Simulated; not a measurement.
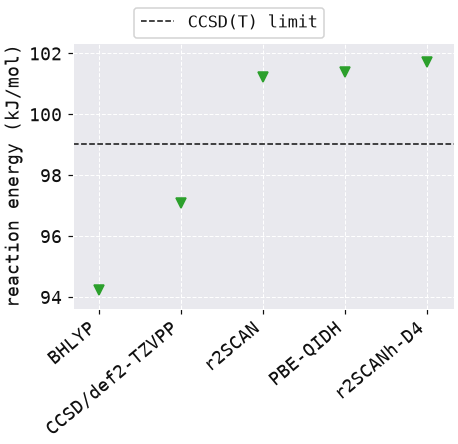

Electronic reaction energy of CH₄BFO (CB(O)F) + SnHOF ([OH][Sn][F]) [singlet] → CH₃FOSn (C[O][Sn][F]) [singlet] + BH₂OF (OBF) (SMILES in brackets) at several levels (functionals in def2-TZVPP unless a basis is named), isolated molecules at PBE0-D4 triple-zeta geometries, minima by their frequencies, no zero-point or thermal terms. The line is frozen-core CCSD(T) at the basis limit (MP2 extrapolated from triple and quadruple zeta, plus CCSD(T) less MP2 in a smaller set). PBE-QIDH holds a correlation term that converges slowly with the basis, so part of the distance to the limit is basis error. No dispersion term is added to BHLYP, r2SCAN and PBE-QIDH. The distance of CCSD/def2-TZVPP to the limit includes basis error. Core potentials past Kr.

What range do the values span, the line included?

Answer. From 94.2 kJ/mol (BHLYP) to 101.7 kJ/mol (r2SCANh-D4).

Give the values.

Answer.
| level | kJ/mol | less CCSD(T) limit |
| --- | --- | --- |
| BHLYP | 94.2 | −4.8 |
| CCSD/def2-TZVPP | 97.1 | −1.9 |
| r2SCAN | 101.2 | 2.2 |
| PBE-QIDH | 101.4 | 2.4 |
| r2SCANh-D4 | 101.7 | 2.7 |
| CCSD(T) limit | 99.0 | 0.0 |

Known limits of this run: outer-core shells are correlated without core-valence functions, which makes the correlated values less sure; spin-orbit coupling is left out, and with Sn it can shift these values; one conformer of each flexible molecule.
